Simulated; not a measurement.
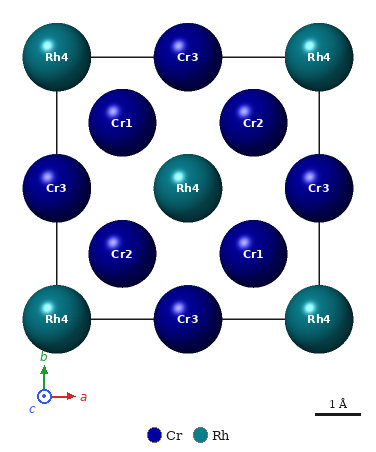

Crystalline Cr3Rh (built on the BiF3 (D0_3) type), before the relaxation. The picture is a spheres-only view of the conventional cell (4 times the calculation's cell), seen along the c axis. Lengths and directions refer to the drawn axes.

Case: no spin polarisation.

Level of theory: DFT PBE, scalar-relativistic, plane waves, PAW.

Input file:
```yaml
crystal:
  lattice:
    - [0.0, 2.9623899571, 2.9623899571]
    - [2.9623899571, 0.0, 2.9623899571]
    - [2.9623899571, 2.9623899571, 0.0]
  atoms:
    - { symbol: Cr, position: [0.25, 0.25, 0.25] }
    - { symbol: Cr, position: [0.75, 0.75, 0.75] }
    - { symbol: Cr, position: [0.5, 0.5, 0.5] }
    - { symbol: Rh, position: [0.0, 0.0, 0.0] }
basis:
  ecutwfc: 420
kpoints:
  mp_grid: { grid: [12, 12, 12] }
hamiltonian:
  xc: pbe
scf:
  occupations: { method: gaussian, width: 0.1 }
  lower_state_search: "off"
output:
  forces: true
  stress: true
  eigenvalues: true
relax:
  adjacent_minimum: "off"
  f_tol: 0.01
  max_steps: 60
  cell: { stress_tol: 0.05 }
```

Command:
```bash
dft run input.yaml --threads 1 --pin off --max-ram 2560MiB --backend cpu --events-out ev --progress --plain --runs-dir out
```

Q: What does the optimiser find from here?

A: The atoms keep their places relative to the cell (all moves are under 0.005 Å). The volume changes by −4.5 %, with a = b = c 5.925 → 5.834 Å (−1.5 %). Some distances before and after: Cr1–Cr3 2.566 → 2.526 Å, Cr1–Rh4 2.566 → 2.526 Å. The space group stays Fm-3m (No. 225). Over 3 accepted moves (4 points after the start) the energy falls by 79.2 meV per cell of the calculation. All forces vanish by symmetry, so only the cell relaxes. The pressure goes from −10.33 to 0.00 GPa. At 1 point the geometry stayed and the basis and grid were re-selected for the new cell (energy shift of 1.2 meV per cell of the calculation at most each time). Cost: 77 s on 1 thread of Intel(R) Xeon(R) Processor @ 2.50GHz (Skylake/Cascade Lake), with other jobs on the host, peak memory 0.44 GiB.

History of the run:

| step | E − E(0), meV/atom | pressure, GPa | volume, Å³/atom | note |
| --- | --- | --- | --- | --- |
| 0 | 0.00 | -10.33 | 12.999 |  |
| 1 | -19.35 | 2.31 | 12.298 |  |
| 2 | -20.09 | -0.19 | 12.420 |  |
| 3 | -20.10 | 0.00 | 12.411 |  |
| 4 | -19.79 | 0.00 | 12.411 | same geometry, new basis |

Final geometry:

```xyz
4
Lattice="0.0000 2.9170 2.9170 2.9170 0.0000 2.9170 2.9170 2.9170 0.0000" Properties=species:S:1:pos:R:3 pbc="T T T"
Cr    1.4585    1.4585    1.4585
Cr    4.3756    4.3756    4.3756
Cr    2.9170    2.9170    2.9170
Rh    5.8341    5.8341    5.8341
```

The end point in the same view:

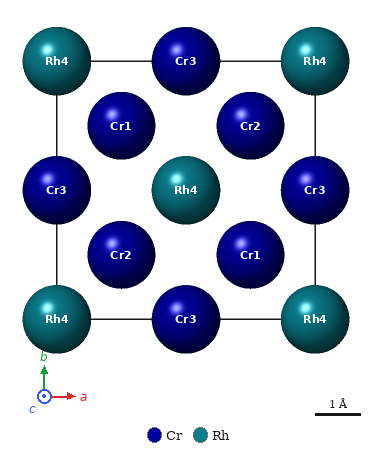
